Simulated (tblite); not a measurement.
# C₅H₁₆NPSi: geometry relaxation (part 1 of 4)

The run: geometry relaxation of C₅H₁₆NPSi. Method and program: GFN2-xTB geometry optimisation, gas phase (tblite 0.8.0).

It belongs to a series of runs on one base structure; here: H on N replaced by tBu.

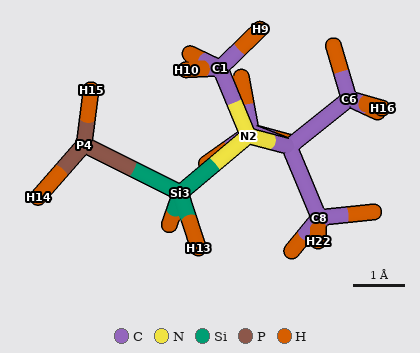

Fig. 1: The input geometry (stick view, seen at a tilt; atoms are numbered from 1 in the order of the input).

Input file
```
{"job": {"kind": "relax", "xc": "GFN2-xTB", "basis": "xTB"}, "charge": 0, "multiplicity": 1}
C      0.856500    -1.502100     0.315800
N      0.392600    -0.159900     0.642300
Si     1.625300     0.964700     0.047500
P      3.405500    -0.003200    -0.798900
C     -0.955200     0.116600     0.269400
C     -1.933200    -0.836300     0.930800
C     -1.200400    -0.089100    -1.241600
C     -1.390700     1.520300     0.683600
H      0.344300    -2.287300     0.929000
H      1.929000    -1.515500     0.570100
H      0.751400    -1.726300    -0.769400
H      0.980100     1.675700    -1.101500
H      1.968300     1.997100     1.057100
H      4.442200     1.017500    -0.953900
H      3.848400    -1.145800    -0.037700
H     -1.866100    -0.710700     2.059400
H     -1.784900    -1.875000     0.607800
H     -2.944900    -0.523600     0.572600
H     -1.092600    -1.168700    -1.438900
H     -2.283000     0.154600    -1.413300
H     -0.562500     0.552400    -1.857900
H     -0.726800     1.921400     1.485200
H     -1.391800     2.225700    -0.173400
H     -2.423300     1.417400     1.123900
```

The first line tells a small driver script what to run in tblite; the rest is the geometry in Å.

Launch command:
```bash
OMP_NUM_THREADS=1 python <driver script> task.json out
```

What the program printed
```
step      E/eV     max force
  0    -707.77168    1.983
  1    -708.09499    1.431
  2    -708.34117    1.145
  3    -708.50373    1.030
  4    -708.69899    0.825
  5    -708.76985    0.515
  6    -708.81790    0.375
  7    -708.84362    0.368
  8    -708.86826    0.422
  9    -708.90038    0.398
 10    -708.94335    0.540
 11    -708.99074    0.514
 12    -709.02669    0.328
 13    -709.04442    0.328
 14    -709.05642    0.252
 15    -709.06764    0.193
 16    -709.07546    0.169
 17    -709.08118    0.172
 18    -709.08651    0.158
 19    -709.09348    0.198
 20    -709.10306    0.248
 21    -709.11367    0.291
 22    -709.12264    0.242
 23    -709.12960    0.161
 24    -709.13625    0.258
 25    -709.14451    0.357
 26    -709.15329    0.302
 27    -709.15912    0.184
 28    -709.16237    0.119
 29    -709.16543    0.188
 30    -709.16892    0.245
 31    -709.17278    0.218
 32    -709.17686    0.172
 33    -709.18120    0.174
 34    -709.18610    0.185
 35    -709.19182    0.253
 36    -709.19785    0.248
 37    -709.20310    0.207
 38    -709.20701    0.165
 39    -709.20932    0.155
 40    -709.21154    0.125
 41    -709.21359    0.102
 42    -709.21597    0.170
 43    -709.22014    0.227
 44    -709.22487    0.202
 45    -709.22876    0.149
 46    -709.23145    0.104
 47    -709.23356    0.136
 48    -709.23603    0.154
 49    -709.23844    0.106
 50    -709.24050    0.095
 51    -709.24262    0.108
 52    -709.24574    0.215
 53    -709.24964    0.255
 54    -709.25371    0.189
 55    -709.25605    0.098
 56    -709.25757    0.091
 57    -709.25876    0.093
 58    -709.26040    0.100
 59    -709.26166    0.105
 60    -709.26283    0.099
 61    -709.26382    0.079
 62    -709.26463    0.054
 63    -709.26527    0.057
 64    -709.26599    0.067
 65    -709.26696    0.093
 66    -709.26815    0.111
 67    -709.26934    0.083
 68    -709.27028    0.057
 69    -709.27108    0.064
 70    -709.27191    0.069
 71    -709.27285    0.076
 72    -709.27368    0.058
 73    -709.27457    0.072
 74    -709.27566    0.081
 75    -709.27700    0.083
 76    -709.27834    0.082
 77    -709.27958    0.073
 78    -709.28056    0.070
 79    -709.28138    0.088
 80    -709.28202    0.064
 81    -709.28259    0.043
 82    -709.28314    0.052
 83    -709.28387    0.065
 84    -709.28445    0.054
 85    -709.28480    0.036
 86    -709.28501    0.035
 87    -709.28524    0.048
 88    -709.28556    0.062
 89    -709.28588    0.048
 90    -709.28611    0.035
 91    -709.28628    0.037
 92    -709.28647    0.041
 93    -709.28674    0.050
 94    -709.28703    0.037
 95    -709.28729    0.032
 96    -709.28753    0.033
 97    -709.28780    0.047
 98    -709.28814    0.053
 99    -709.28852    0.037
100    -709.28886    0.038
101    -709.28920    0.040
102    -709.28957    0.043
103    -709.28997    0.037
104    -709.29039    0.043
105    -709.29087    0.044
106    -709.29146    0.062
107    -709.29207    0.062
108    -709.29253    0.036
109    -709.29279    0.037
110    -709.29295    0.031
111    -709.29309    0.035
112    -709.29319    0.027
113    -709.29325    0.018
114    -709.29330    0.019
115    -709.29337    0.019
116    -709.29346    0.023
117    -709.29355    0.019
118    -709.29362    0.020
119    -709.29367    0.018
120    -709.29373    0.017
121    -709.29381    0.018
122    -709.29387    0.021
123    -709.29392    0.015
124    -709.29396    0.013
125    -709.29401    0.016
126    -709.29406    0.018
127    -709.29411    0.018
128    -709.29416    0.012
129    -709.29420    0.015
130    -709.29426    0.015
131    -709.29432    0.020
132    -709.29438    0.016
133    -709.29443    0.019
134    -709.29448    0.017
135    -709.29452    0.015
136    -709.29455    0.015
137    -709.29459    0.014
138    -709.29463    0.019
139    -709.29466    0.018
140    -709.29469    0.012
141    -709.29472    0.010
```

Trajectory as extended XYZ (Å, eV, eV/Å), 34 of the 142 frames kept, from step=0 to step=141
```
24
Properties=species:S:1:pos:R:3:forces:R:3 step=0 energy=-707.77168
C     0.8565   -1.5021    0.3158   -0.0510  -0.5710   0.3730
N     0.3926   -0.1599    0.6423    1.9310   0.1240  -0.4330
Si    1.6253    0.9647    0.0475   -0.8130   0.9480   0.5610
P     3.4055   -0.0032   -0.7989    0.5410  -0.5310  -1.4680
C    -0.9552    0.1166    0.2694   -0.8340   0.0510  -0.8140
C    -1.9332   -0.8363    0.9308   -0.8320  -0.0920   1.0880
C    -1.2004   -0.0891   -1.2416   -1.1830  -0.0230   0.0660
C    -1.3907    1.5203    0.6836   -0.3020   0.6500   0.6880
H     0.3443   -2.2873    0.9290    0.3290   0.6280  -0.5130
H     1.9290   -1.5155    0.5701   -0.5270  -0.4210  -0.0220
H     0.7514   -1.7263   -0.7694    0.1040  -0.1220   0.6740
H     0.9801    1.6757   -1.1015    0.6290  -0.0390   0.2290
H     1.9683    1.9971    1.0571   -0.2100  -0.2830   0.0050
H     4.4422    1.0175   -0.9539   -0.7680  -1.1220   0.9570
H     3.8484   -1.1458   -0.0377    0.2290   1.4740  -0.0320
H    -1.8661   -0.7107    2.0594   -0.1820  -0.4840  -1.3670
H    -1.7849   -1.8750    0.6078   -0.0220   0.3190   0.4520
H    -2.9449   -0.5236    0.5726    0.6320  -0.4810   0.5990
H    -1.0926   -1.1687   -1.4389    0.1300   0.6790  -0.3860
H    -2.2830    0.1546   -1.4133    1.0170  -0.0730  -0.1900
H    -0.5625    0.5524   -1.8579   -0.2930  -0.5030   0.0830
H    -0.7268    1.9214    1.4852   -0.5000  -0.3020  -0.6740
H    -1.3918    2.2257   -0.1734   -0.0470  -0.4410   0.7020
H    -2.4233    1.4174    1.1239    1.0240   0.6130  -0.5790
24
Properties=species:S:1:pos:R:3:forces:R:3 step=4 energy=-708.69899
C     0.8685   -1.5108    0.3305    0.0060   0.0710   0.0050
N     0.4498   -0.1469    0.5736   -0.4920   0.0920   0.0280
Si    1.6150    1.0271    0.0565    0.4980  -0.5640  -0.3390
P     3.3781   -0.0578   -0.9839   -0.5100   0.0070   0.0800
C    -0.9773    0.1135    0.2559    0.3270  -0.1040   0.0210
C    -1.9427   -0.8417    0.9483    0.1490  -0.0900   0.0700
C    -1.2423   -0.0873   -1.2275    0.0490  -0.0050  -0.3010
C    -1.3823    1.5192    0.6932    0.0340  -0.0020  -0.0710
H     0.3418   -2.2495    0.9135   -0.3350  -0.0470   0.3430
H     1.9133   -1.5866    0.5806    0.3130  -0.1530   0.1750
H     0.7633   -1.7601   -0.7165    0.0330  -0.2990  -0.4110
H     1.0556    1.6982   -1.0962    0.0770   0.5080  -0.3510
H     1.9518    1.9860    1.0937    0.0650   0.0210   0.2860
H     4.3671    0.8863   -0.8168   -0.0240   0.0490   0.1990
H     3.8891   -0.9411   -0.0299   -0.0740   0.4520   0.0160
H    -1.8828   -0.7604    2.0125    0.1110   0.0280   0.6660
H    -1.7858   -1.8646    0.6647    0.1240  -0.4620  -0.1060
H    -2.9390   -0.5700    0.6379   -0.3350   0.0090  -0.0160
H    -1.0810   -1.1188   -1.4956   -0.0760  -0.3470  -0.0950
H    -2.2611    0.1683   -1.4584   -0.3960   0.0980  -0.0960
H    -0.5961    0.5008   -1.8520    0.2730   0.3660  -0.1740
H    -0.7405    1.9077    1.4586    0.3790   0.0450   0.3300
H    -1.3933    2.2121   -0.1253    0.2090   0.2980  -0.4340
H    -2.3811    1.4963    1.0906   -0.4060   0.0290   0.1760
24
Properties=species:S:1:pos:R:3:forces:R:3 step=9 energy=-708.90038
C     0.8673   -1.5324    0.3298   -0.0760   0.0980   0.0230
N     0.4461   -0.1508    0.5399   -0.1820  -0.0100  -0.2800
Si    1.6371    1.0076    0.0132   -0.3570   0.1750   0.0040
P     3.3341   -0.0540   -1.0100    0.1000  -0.0160  -0.0930
C    -0.9876    0.1062    0.2405    0.1360  -0.0730   0.0580
C    -1.9369   -0.8695    0.9806    0.2060   0.1390  -0.2040
C    -1.2537   -0.0850   -1.2702    0.0270   0.0340   0.2660
C    -1.3763    1.5385    0.6890    0.1500  -0.3030  -0.1370
H     0.2963   -2.2188    0.9521   -0.0400   0.0210  -0.0100
H     1.9166   -1.6279    0.6126   -0.1430  -0.0340   0.0500
H     0.7792   -1.8222   -0.7260    0.0120  -0.1390   0.1640
H     1.1194    1.7932   -1.1265    0.1750   0.1310   0.0950
H     1.9534    1.9380    1.1174    0.0220  -0.2310  -0.0670
H     4.3155    0.8724   -0.7688   -0.0110   0.3460  -0.1170
H     3.8674   -0.8271   -0.0101   -0.1250  -0.1590   0.2510
H    -1.8602   -0.7752    2.0640    0.1140  -0.0370  -0.1600
H    -1.7702   -1.9044    0.6793   -0.0020   0.1440   0.1350
H    -2.9481   -0.6009    0.6742    0.0190  -0.1090   0.1480
H    -1.1032   -1.1348   -1.5314   -0.0530   0.2170  -0.0740
H    -2.2861    0.1805   -1.4861    0.0580   0.0190  -0.0930
H    -0.5805    0.5357   -1.8664   -0.2010  -0.1510   0.1140
H    -0.7059    1.8916    1.4709   -0.0670  -0.0870  -0.1240
H    -1.3445    2.2326   -0.1508    0.0960  -0.0680   0.1560
H    -2.3907    1.5264    1.0906    0.1410   0.0950  -0.1050
24
Properties=species:S:1:pos:R:3:forces:R:3 step=13 energy=-709.04442
C     0.8411   -1.5600    0.3348   -0.0040   0.0490   0.0430
N     0.4294   -0.1697    0.4407    0.0420   0.0610  -0.0280
Si    1.5792    1.0207   -0.0537    0.3040  -0.1180  -0.0380
P     3.3280   -0.0334   -1.0094    0.0530  -0.0360   0.0230
C    -0.9994    0.0856    0.2158   -0.0160  -0.0100  -0.0610
C    -1.9024   -0.8841    1.0002   -0.0640  -0.0140  -0.0530
C    -1.2799   -0.0750   -1.2840   -0.1800  -0.0310  -0.0580
C    -1.3415    1.5179    0.6625    0.0670  -0.0110   0.0510
H     0.2294   -2.1662    0.9961   -0.0060  -0.1410  -0.0640
H     1.8701   -1.6705    0.6700    0.0180   0.1120   0.0530
H     0.7999   -1.9395   -0.6930   -0.1290  -0.0600   0.0840
H     1.2416    1.9588   -1.1373   -0.1170   0.0000   0.0520
H     1.9636    1.8015    1.1224    0.0030   0.0690   0.1400
H     4.2397    0.9721   -0.7721   -0.0580   0.0760  -0.0410
H     3.7834   -0.7512    0.0772   -0.0310   0.0600   0.0430
H    -1.7866   -0.7923    2.0790    0.1680   0.0920  -0.0940
H    -1.7445   -1.9208    0.7205    0.0730  -0.0240  -0.0410
H    -2.9369   -0.6634    0.7542   -0.0820   0.1170   0.0160
H    -1.1497   -1.1100   -1.5877    0.1090  -0.0240  -0.0200
H    -2.2976    0.1996   -1.5311   -0.1980   0.1250   0.0450
H    -0.6032    0.5571   -1.8566   -0.0510  -0.0980   0.0230
H    -0.6758    1.8383    1.4539    0.0930  -0.0720   0.1190
H    -1.2447    2.2324   -0.1503    0.0070  -0.0870  -0.0340
H    -2.3549    1.5718    1.0559    0.0000  -0.0340  -0.1600
24
Properties=species:S:1:pos:R:3:forces:R:3 step=17 energy=-709.08118
C     0.8347   -1.5610    0.3435    0.0050  -0.0530  -0.0130
N     0.4302   -0.1677    0.4137   -0.0260  -0.0660  -0.0240
Si    1.6047    1.0135   -0.0631   -0.1190   0.0390   0.0940
P     3.3436   -0.0372   -1.0096    0.0400  -0.0200  -0.0260
C    -1.0027    0.0815    0.2015    0.0140   0.0140  -0.0260
C    -1.9013   -0.8853    0.9930    0.0620   0.0340   0.0060
C    -1.3105   -0.0765   -1.2927    0.0410   0.0280  -0.0270
C    -1.3240    1.5104    0.6627   -0.0210   0.0100  -0.0450
H     0.2194   -2.1778    0.9943    0.0350   0.0310   0.0640
H     1.8619   -1.6571    0.6890   -0.0020   0.0230   0.0000
H     0.7820   -1.9698   -0.6716    0.0040  -0.0020  -0.0140
H     1.2433    1.9821   -1.1228   -0.0450  -0.1090   0.1250
H     1.9660    1.7841    1.1414    0.0050  -0.0290  -0.0210
H     4.2175    1.0065   -0.7834    0.0000  -0.0310  -0.0030
H     3.7652   -0.7312    0.1055    0.0770   0.0970   0.0290
H    -1.7425   -0.7783    2.0630    0.0560   0.0340   0.0110
H    -1.7318   -1.9231    0.7197   -0.0670   0.0350  -0.0580
H    -2.9433   -0.6556    0.7727    0.0810   0.0200   0.0260
H    -1.1473   -1.1067   -1.6011   -0.1460  -0.0020  -0.0050
H    -2.3296    0.2198   -1.5296    0.0130  -0.0680   0.0490
H    -0.6205    0.5462   -1.8540   -0.0520   0.0750  -0.1120
H    -0.6594    1.8123    1.4671   -0.0510  -0.0750  -0.0120
H    -1.2200    2.2173   -0.1537    0.1190   0.0270  -0.0120
H    -2.3475    1.5731    1.0222   -0.0230  -0.0130  -0.0080
24
Properties=species:S:1:pos:R:3:forces:R:3 step=21 energy=-709.11367
C     0.8272   -1.5828    0.3503   -0.0160   0.1010   0.0140
N     0.4245   -0.1881    0.3681   -0.0690   0.0330   0.0360
Si    1.6008    1.0021   -0.0517    0.1050  -0.2130  -0.0580
P     3.3607   -0.0406   -1.0100   -0.2050   0.0870   0.1870
C    -1.0045    0.0786    0.1698    0.0860  -0.0520   0.0070
C    -1.8777   -0.8796    0.9928    0.0150   0.0420  -0.0730
C    -1.3378   -0.0683   -1.3194   -0.0200  -0.0220   0.0600
C    -1.3076    1.5057    0.6445    0.0600  -0.1200  -0.0690
H     0.2128   -2.1737    1.0244    0.0270   0.0060   0.0660
H     1.8499   -1.6418    0.7143    0.0420  -0.1070  -0.1080
H     0.7681   -2.0213   -0.6510    0.0820  -0.0350   0.0050
H     1.2372    1.9927   -1.0679   -0.0950   0.0380  -0.0650
H     1.9727    1.7408    1.1628    0.0380   0.0130   0.0850
H     4.1844    1.0409   -0.7951    0.0910   0.0270  -0.0400
H     3.7685   -0.6550    0.1550    0.1240   0.0120  -0.0040
H    -1.6629   -0.7543    2.0522   -0.0070  -0.0970  -0.0350
H    -1.7378   -1.9172    0.7017   -0.0140   0.0340   0.0410
H    -2.9223   -0.6423    0.8135   -0.0510   0.0670   0.0520
H    -1.2030   -1.1033   -1.6271   -0.0160   0.0500  -0.0580
H    -2.3663    0.2220   -1.5150   -0.0070   0.0180  -0.0250
H    -0.6629    0.5643   -1.8950   -0.1300  -0.0770  -0.0380
H    -0.6568    1.7507    1.4787   -0.0990   0.0460  -0.0100
H    -1.1364    2.2131   -0.1614    0.0010   0.0630   0.1180
H    -2.3425    1.5773    0.9736    0.0590   0.0870  -0.0870
24
Properties=species:S:1:pos:R:3:forces:R:3 step=26 energy=-709.15329
C     0.8249   -1.5989    0.3621    0.0590  -0.0490  -0.0150
N     0.4216   -0.2084    0.3393    0.0050  -0.0320  -0.0740
Si    1.6104    0.9784   -0.0231   -0.1960   0.2240   0.0530
P     3.3566   -0.0278   -0.9621    0.2480  -0.0990  -0.0640
C    -0.9978    0.0705    0.1337   -0.0290   0.0300   0.0400
C    -1.8645   -0.8651    0.9804   -0.0160  -0.0190   0.0490
C    -1.3823   -0.0699   -1.3430   -0.0180  -0.0080  -0.0130
C    -1.2813    1.4925    0.6164   -0.0290   0.1220   0.0450
H     0.2299   -2.1706    1.0728    0.0320   0.0120  -0.0270
H     1.8580   -1.6534    0.6960    0.0710  -0.0360  -0.0040
H     0.7704   -2.0731   -0.6237   -0.0890  -0.0210   0.0050
H     1.1806    1.9769   -1.0128    0.0500  -0.0230  -0.0180
H     1.9878    1.7025    1.2049   -0.0110  -0.0110   0.0380
H     4.1800    1.0702   -0.8310   -0.0020   0.0220  -0.0600
H     3.8365   -0.5775    0.2063    0.0620  -0.0230   0.0310
H    -1.5817   -0.7598    2.0246   -0.0550  -0.0630   0.0530
H    -1.7578   -1.9021    0.6819   -0.0760  -0.0420  -0.0400
H    -2.9102   -0.5894    0.8684    0.0110  -0.0140   0.0200
H    -1.2671   -1.0982   -1.6729   -0.0010  -0.0510  -0.0050
H    -2.4162    0.2288   -1.4926   -0.0390  -0.0180   0.0130
H    -0.7499    0.5611   -1.9608    0.0500   0.0230   0.0150
H    -0.6880    1.6995    1.4996    0.0060   0.0250   0.0590
H    -1.0440    2.2322   -0.1379    0.0600   0.0230  -0.0470
H    -2.3277    1.6013    0.8816   -0.0920   0.0250  -0.0530
```

Timing: the GFN2-xTB geometry optimisation behind this (24 atoms in its input) took 1.2 s (wall time) on one thread of Arm Neoverse V2, with a peak memory of 0.18 GiB. The host was shared, so the time is rough.
